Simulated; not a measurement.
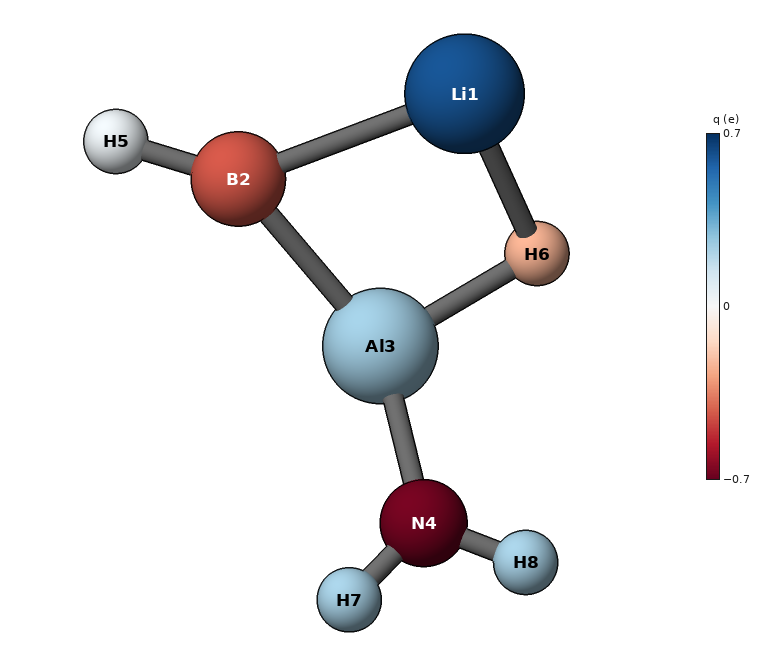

Atoms are coloured by their Mulliken charges. The geometry was computed by an optimisation with PBE0-D4/def2-TZVP. No frequency run is at hand to confirm it as a minimum. Method: RKS PBE0-D4/def2-TZVP.

Give the Mulliken charges atom by atom.

```
atom  value (e)
 Li1       0.60
  B2      −0.43
 Al3       0.24
  N4      −0.67
  H5       0.04
  H6      −0.24
  H7       0.23
  H8       0.23
```

Mulliken values depend strongly on the basis set and can even reverse the polarity of a bond.

The PBE0-D4/def2-TZVP relaxation behind this (8 atoms in its input) took 31 s on 2 threads of Arm Neoverse V2. The host was shared, and the program was a development build.
